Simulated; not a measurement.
# CsSe4Cl (built on the sites of a database entry of CsClO4): cost and accuracy of phonon frequencies, part 3 of 3

Wanted: the same phonon run on CsSe4Cl (built on the sites of a database entry of CsClO4) at several levels of theory.

DFT PBEsol, scalar-relativistic, plane waves, PAW (the session's first sound run).

So far, highest optical mode at the zone centre (no LO-TO term) (cm⁻¹): step 5 (phonons at this level, cutoff 420 eV, spin none, PBEsol, PAW) 230; step 7 (LDA, PAW, cell volume -4.4 %) 236; step 9 (PBE, PAW, cell volume +7.5 %) 217; step 11 (revPBE, PAW, cell volume +13.6 %) 210.

The structure was built from a prototype and need not be the compound's stable phase.

**12. Relaxation at the next level, cutoff 250 eV, spin none**

This rung keeps the level and lowers the cutoff, to see what a cheap basis costs in accuracy. The cell is relaxed at this level first, starting from the base cell; the level goes from PBEsol, PAW to PBEsol, PAW, 250 eV, with a cutoff of 250 eV.

This step: DFT PBEsol, scalar-relativistic, plane waves, PAW.

The input, input.yaml:

```yaml
crystal:
  lattice:
    - [0.0, 4.9159953099, 4.9159953099]
    - [4.9159953099, 0.0, 4.9159953099]
    - [4.9159953099, 4.9159953099, 0.0]
  atoms:
    - { symbol: Cs, position: [0.5, 0.5, 0.5] }
    - { symbol: Cl, position: [0.0, 0.0, 0.0] }
    - { symbol: Se, position: [0.1512066273, 0.1512066273, 0.1512066273] }
    - { symbol: Se, position: [0.5463801182, 0.1512066273, 0.1512066273] }
    - { symbol: Se, position: [0.1512066273, 0.1512066273, 0.5463801182] }
    - { symbol: Se, position: [0.1512066273, 0.5463801182, 0.1512066273] }
kpoints:
  mp_grid: { grid: [6, 6, 6] }
hamiltonian:
  xc: pbesol
scf:
  occupations: { method: methfessel_paxton, width: 0.2 }
output:
  forces: true
  stress: true
  eigenvalues: true
  write_density: true
  write_potential: true
  elf: true
  volumetric_format: npy
basis:
  ecutwfc: 250.0
relax:
  adjacent_minimum: "off"
  f_tol: 0.001
  max_steps: 60
  cell: { stress_tol: 0.01 }
```

On the command line:

```sh
dft run input.yaml --threads 8 --pin off --max-ram 14336MiB --backend cpu --events-out ev --progress --plain --runs-dir out
```

Numbers of over 12 decimals in the logs are rounded to 6 here.

What it wrote:

```text
Warning: basis.ecutwfc = 250 eV is below the records' recommended 420 eV, and the density's cutoff is lower with it unless basis.ecutrho_ratio is high enough to keep the records' density cutoff: compare with a run at a higher cutoff
[...]
Crystal: 6 atoms, lattice volume = 237.610 Å³
[...]
cell:  # Å, volume = 237.5916 Å³
    - [0, 4.915870, 4.915870]
    - [4.915870, 0, 4.915870]
    - [4.915870, 4.915870, 0]
  atoms:
    - { symbol: Cs, position: [0.5, 0.5, 0.5] }
    - { symbol: Cl, position: [0, 0, 0] }
    - { symbol: Se, position: [0.151091, 0.151091, 0.151091] }
    - { symbol: Se, position: [0.546727, 0.151091, 0.151091] }
    - { symbol: Se, position: [0.151091, 0.151091, 0.546727] }
    - { symbol: Se, position: [0.151091, 0.546727, 0.151091] }
[key lines of the parts left out:]
SCF converged after 8 iterations
Free energy (F): -28341.253195 eV
Fermi energy:    3.961383 eV
P = ⅓ Tr σ = 0.0036 GPa (0.036 kbar)
```

Run time: 6.1 s. Hardware: 8 threads of Arm Neoverse V2, shared host; peak memory 0.59 GiB.

Step by step:

| step | energy less that of the first step (eV) | largest force component (eV/Å) | pressure (GPa) | volume (Å³) |
| --- | --- | --- | --- | --- |
| 1 | 0.0000 | 0.0164 | 0.02 | 237.61 |
| 2 | 0.0076 | 0.0065 | -0.06 | 237.75 |
| 3 | -0.0130 | 0.0032 | 0.06 | 237.37 |
| 4 | -0.0011 | 0.0000 | 0.00 | 237.59 |
| 5* | 0.0094 | 0.0001 | 0.00 | 237.59 |

Relaxation steps marked * repeat the geometry before them on a plane-wave basis chosen anew for their cell, so energy and pressure can jump there. Relaxation step 3 was tried and not accepted.

Forces are held to the 24 operations that the run works with; a distortion that breaks them can't arise in this run.

| conventional cell, symmetrised | before | after | change |
| --- | --- | --- | --- |
| a (Å) | 9.832 | 9.832 | -0.0 % |
| b (Å) | 9.832 | 9.832 | -0.0 % |
| c (Å) | 9.832 | 9.832 | -0.0 % |
| volume (Å³/atom) | 39.60 | 39.60 | -0.0 % |

The volume is 39.60 Å³/atom, -0.0 % against the base level.

**13. Phonons at this level, cutoff 250 eV, spin none**

Phonons at this level's own cell.

The input, input.yaml:

```yaml
crystal:
  lattice:
    - [0.0, 4.9158699888, 4.9158699888]
    - [4.9158699888, 0.0, 4.9158699888]
    - [4.9158699888, 4.9158699888, 0.0]
  atoms:
    - { symbol: Cs, position: [0.5, 0.5, 0.5] }
    - { symbol: Cl, position: [0.0, 0.0, 0.0] }
    - { symbol: Se, position: [0.1510910682, 0.1510910682, 0.1510910682] }
    - { symbol: Se, position: [0.5467267955, 0.1510910682, 0.1510910682] }
    - { symbol: Se, position: [0.1510910682, 0.1510910682, 0.5467267955] }
    - { symbol: Se, position: [0.1510910682, 0.5467267955, 0.1510910682] }
kpoints:
  mp_grid: { grid: [6, 6, 6] }
hamiltonian:
  xc: pbesol
scf:
  occupations: { method: methfessel_paxton, width: 0.2 }
output:
  eigenvalues: true
basis:
  ecutwfc: 250.0
phonons:
  method: dfpt
```

What it wrote:

```text
[...]
Crystal: 6 atoms, lattice volume = 237.592 Å³
Basis set: ecut = 250 eV, 2109 PW (Γ), exchange–correlation on 72×72×72 points (8 copies of the dense FFT grid, shifted against one another)
Bands: 48, of which v1, the nominal top of the filled ones, is band 40 counted from 1 (39 counted from 0)
Symmetry: 24 space group operations
[...]
k-point 1: bands = [... 36 lower, 1.6002, 1.6002, 4.0290, 4.0290, 4.2068, 4.9443, 5.1253, 5.1253, ... 4 higher]
  k-point 2: bands = [... 36 lower, 1.4215, 1.4215, 3.7873, 3.7873, 4.2131, 4.9054, 5.3201, 5.3201, ... 4 higher]
  k-point 67: bands = [... 36 lower, 1.3468, 1.3468, 3.6914, 3.6914, 4.2163, 4.8925, 5.3960, 5.3960, ... 4 higher]
[...]
ASR residual: 8.429e-5 → 0.000e0 eV/Å²; symmetrization residual: 5.377e-6 eV/Å²
  ASR residual per site (eV/Å²): 2.38e-5 1.37e-5 8.43e-5 8.43e-5 8.43e-5 8.43e-5
[...]
[key lines of the parts left out:]
SCF converged after 11 iterations
Free energy (F): -28341.253195 eV
Fermi energy:    3.961384 eV
```

Run time: 27 s. Hardware: 8 threads; peak memory 1.6 GiB.

The highest optical mode at the zone centre (no LO-TO term) is 223.7 cm⁻¹, -6.0 cm⁻¹ against the base run, at a volume -0.0 % from the base. Acoustic zeros apart, the lowest mode solved is imaginary, 134.4i cm⁻¹, so the energy falls along it.

**14. Relaxation at the next level, cutoff 420 eV, spin spin-orbit**

PBE is the common GGA; it tends to give cells a little large. Spin-orbit coupling is switched on, since it can soften modes where heavy elements set the states near the gap or the Fermi level. The cell is relaxed at this level first, starting from the base cell; the level goes from PBEsol, PAW to PBE+SOC, PAW. More than one thing changes, so a shift can't be laid on one alone.

This step: DFT PBE, spin-orbit coupling, plane waves, PAW.

The input, input.yaml:

```yaml
crystal:
  lattice:
    - [0.0, 4.9159953099, 4.9159953099]
    - [4.9159953099, 0.0, 4.9159953099]
    - [4.9159953099, 4.9159953099, 0.0]
  atoms:
    - { symbol: Cs, position: [0.5, 0.5, 0.5] }
    - { symbol: Cl, position: [0.0, 0.0, 0.0] }
    - { symbol: Se, position: [0.1512066273, 0.1512066273, 0.1512066273] }
    - { symbol: Se, position: [0.5463801182, 0.1512066273, 0.1512066273] }
    - { symbol: Se, position: [0.1512066273, 0.1512066273, 0.5463801182] }
    - { symbol: Se, position: [0.1512066273, 0.5463801182, 0.1512066273] }
kpoints:
  mp_grid: { grid: [6, 6, 6] }
hamiltonian:
  xc: pbe
  pseudopotentials: { kind: paw_fr }
scf:
  occupations: { method: methfessel_paxton, width: 0.2 }
output:
  forces: true
  stress: true
  eigenvalues: true
  write_density: true
  write_potential: true
  elf: true
  volumetric_format: npy
magnetization:
  noncollinear: true
  spin_orbit: true
relax:
  adjacent_minimum: "off"
  f_tol: 0.001
  max_steps: 60
  cell: { stress_tol: 0.01 }
```

What it wrote:

```text
[...]
non-collinear run that drives no moment, with spin-orbit: no starting moment large enough to seed its density (crystal.atoms[].spin), no starting occupations that ask for one, no magnetisation constraint and no magnetic field, so the semilocal B_xc is pinned to zero
Crystal: 6 atoms, lattice volume = 237.610 Å³
[...]
- [5.045512, 5.045512, 0]
  atoms:
    - { symbol: Cs, position: [0.500000, 0.500000, 0.500000] }
    - { symbol: Cl, position: [-2.205458109982487e-19, 2.7935802726444847e-19, 0] }
    - { symbol: Se, position: [0.152500, 0.152500, 0.152500] }
    - { symbol: Se, position: [0.542500, 0.152500, 0.152500] }
    - { symbol: Se, position: [0.152500, 0.152500, 0.542500] }
    - { symbol: Se, position: [0.152500, 0.542500, 0.152500] }
[key lines of the parts left out:]
SCF converged after 10 iterations
Magnetization: |M| = 0.0000 μB,  M = (+0.0000, +0.0000, +0.0000) μB
Free energy (F): -28631.218524 eV
Fermi energy:    3.442039 eV
P = ⅓ Tr σ = -0.0046 GPa (-0.046 kbar)
```

Wall time 95 s (8 threads); peak memory 3.5 GiB.

The volume is 42.81 Å³/atom, +8.1 % against the base level.

**15. Phonons at this level, cutoff 420 eV, spin spin-orbit**

Phonons at this level's own cell.

input.yaml, the sections that differ from step 14:

```yaml
crystal:
  lattice:
    - [0.0, 5.0455119658, 5.0455119658]
    - [5.0455119658, 0.0, 5.0455119658]
    - [5.0455119658, 5.0455119658, 0.0]
  atoms:
    - { symbol: Cs, position: [0.5, 0.5, 0.5] }
    - { symbol: Cl, position: [0.0, 0.0, 0.0] }
    - { symbol: Se, position: [0.1524999764, 0.1524999764, 0.1524999764] }
    - { symbol: Se, position: [0.5425000707, 0.1524999764, 0.1524999764] }
    - { symbol: Se, position: [0.1524999764, 0.1524999764, 0.5425000707] }
    - { symbol: Se, position: [0.1524999764, 0.5425000707, 0.1524999764] }
output:
  eigenvalues: true
phonons:
  method: dfpt
# kpoints, hamiltonian, scf, magnetization: as in step 14
# relax: removed
```

What it wrote:

```text
[...]
Crystal: 6 atoms, lattice volume = 256.889 Å³
Basis set: ecut = 420 eV, 5029 PW (Γ), exchange–correlation on 96×96×96 points (8 copies of the dense FFT grid, shifted against one another)
Bands: 96, of which v1, the nominal top of the filled ones, is band 80 counted from 1 (79 counted from 0)
Symmetry: 24 space group operations + 24 with time reversal
[...]
k-point 2: bands = [... 76 lower, 3.2012, 3.2012, 3.3586, 3.3736, 3.6501, 3.6501, 4.2383, 4.2383, ... 12 higher]
  k-point 67: bands = [... 76 lower, 3.1279, 3.1279, 3.2860, 3.2860, 3.6496, 3.6496, 4.2095, 4.2095, ... 12 higher]
[...]
ASR residual: 4.999e-5 → 0.000e0 eV/Å²; symmetrization residual: 1.663e-5 eV/Å²
  ASR residual per site (eV/Å²): 5.00e-5 3.55e-5 1.65e-5 1.65e-5 1.65e-5 1.65e-5
[...]
[key lines of the parts left out:]
SCF converged after 13 iterations
Magnetization: |M| = 0.0000 μB,  M = (+0.0000, +0.0000, +0.0000) μB
Free energy (F): -28631.218524 eV
Fermi energy:    3.442039 eV
```

Run time: 7.2 min. Hardware: 8 threads; peak memory 8.8 GiB; 56 min of CPU time.

The highest optical mode at the zone centre (no LO-TO term) is 216.1 cm⁻¹, -13.5 cm⁻¹ against the base run, at a volume +8.1 % from the base. Acoustic zeros apart, the lowest mode solved is imaginary, 137.1i cm⁻¹, so the energy falls along it.

**16. Side by side**

Times are for 8 threads of Arm Neoverse V2, shared host. The runs compared:

| no. | level | highest optical mode at the zone centre (no LO-TO term) (cm⁻¹) | volume per atom (Å³) | lowest optical zone-centre mode (cm⁻¹) | time | memory (GiB) |
| --- | --- | --- | --- | --- | --- | --- |
| 1 | PBEsol, PAW | 229.6 | 39.60 | -129.0 | 47 s | 3.0 |
| 2 | LDA, PAW | 236.2 | 37.85 | -121.3 | 44 s | 2.8 |
| 3 | PBE, PAW | 217.0 | 42.58 | -137.2 | 48 s | 3.2 |
| 4 | revPBE, PAW | 210.4 | 44.97 | -143.8 | 54 s | 3.3 |
| 5 | PBEsol, PAW, 250 eV | 223.7 | 39.60 | -134.4 | 27 s | 1.6 |
| 6 | PBE+SOC, PAW | 216.1 | 42.81 | -137.1 | 7.2 min | 8.8 |

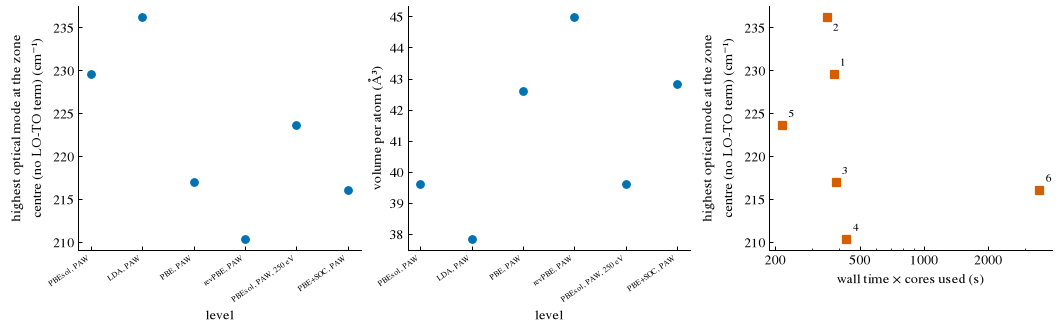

The series as plots; the last panel sets the first result against cost, with the runs numbered as in the table.

**17. The ladder**

All rungs together, with their cost.

Cost is the CPU time of the rung's last relaxation and its phonon run. Ladder, by row:

| level | volume (Å³/atom) | gap on mesh (eV) | highest optical mode at Γ (cm⁻¹) | lowest solved mode, acoustic zeros apart (cm⁻¹) | highest frequency (cm⁻¹) | zero-point energy (eV/cell) | mean ε∞ | core-minutes |
| --- | --- | --- | --- | --- | --- | --- | --- | --- |
| PBEsol, PAW | 39.6 | 0 | 229.6 | -129 | – | – | – | 6.9 |
| LDA, PAW | 37.85 | 0 | 236.2 | -121.3 | – | – | – | 6.6 |
| PBE, PAW | 42.58 | 0 | 217 | -137.2 | – | – | – | 7.3 |
| revPBE, PAW | 44.97 | 0 | 210.4 | -143.8 | – | – | – | 8.1 |
| PBEsol, PAW, 250 eV | 39.6 | 0 | 223.7 | -134.4 | – | – | – | 3.9 |
| PBE+SOC, PAW | 42.81 | 0 | 216.1 | -137.1 | – | – | – | 68 |

**18. Summary of results**

- highest optical mode at the zone centre (no LO-TO term), PBEsol, PAW: 230 cm⁻¹
- highest optical mode at the zone centre (no LO-TO term), LDA, PAW: 236 cm⁻¹
- highest optical mode at the zone centre (no LO-TO term), PBE, PAW: 217 cm⁻¹
- highest optical mode at the zone centre (no LO-TO term), revPBE, PAW: 210 cm⁻¹
- highest optical mode at the zone centre (no LO-TO term), PBEsol, PAW, 250 eV: 224 cm⁻¹
- highest optical mode at the zone centre (no LO-TO term), PBE+SOC, PAW: 216 cm⁻¹

In words: By the CPU time of the phonon run, the cheapest rung within 2 % of the dearest one (PBE+SOC, PAW, 216 cm⁻¹) in this frequency is PBE, PAW (217 cm⁻¹). Cost alone does not say which rung is right; that takes a measurement or a higher method. Across the rungs the highest optical mode at the zone centre (no LO-TO term) spans 210 cm⁻¹ (revPBE, PAW) to 236 cm⁻¹ (LDA, PAW), a spread of 11.2 % of the base value, while the cell spans 37.85 (LDA, PAW) to 44.97 Å³/atom (revPBE, PAW). The structure has imaginary modes at every level. The phonon runs cost from 3.2 min (PBEsol, PAW, 250 eV) to 56 min (PBE+SOC, PAW) of CPU time. The lowest optical mode at Γ spans -144 cm⁻¹ (revPBE, PAW) to -121 cm⁻¹ (LDA, PAW) (negative means imaginary). With no gap, or one that is small against the smearing, the frequencies hang on the k mesh and the smearing, most of all near Kohn anomalies. The program warns that a cutoff lies under the one recommended for the potentials. A semilocal functional can close a gap that the real compound would have, so the metallic treatment may be an artefact of the level. The starting cell was built on a prototype and not taken from a measurement, so the phase need not exist. These are harmonic frequencies at zero temperature: anharmonic shifts, linewidths and thermal expansion are left out.

[Logs are printed without paths, hosts, clocks, repeated set-up lines and the standing remarks that a program may print on its own settings, such as how far it seeks lower states.]

[Hosts, paths, dates, database ids (printed as entryN), source tags and the programs' standing remarks are cut or masked in the printed files.]
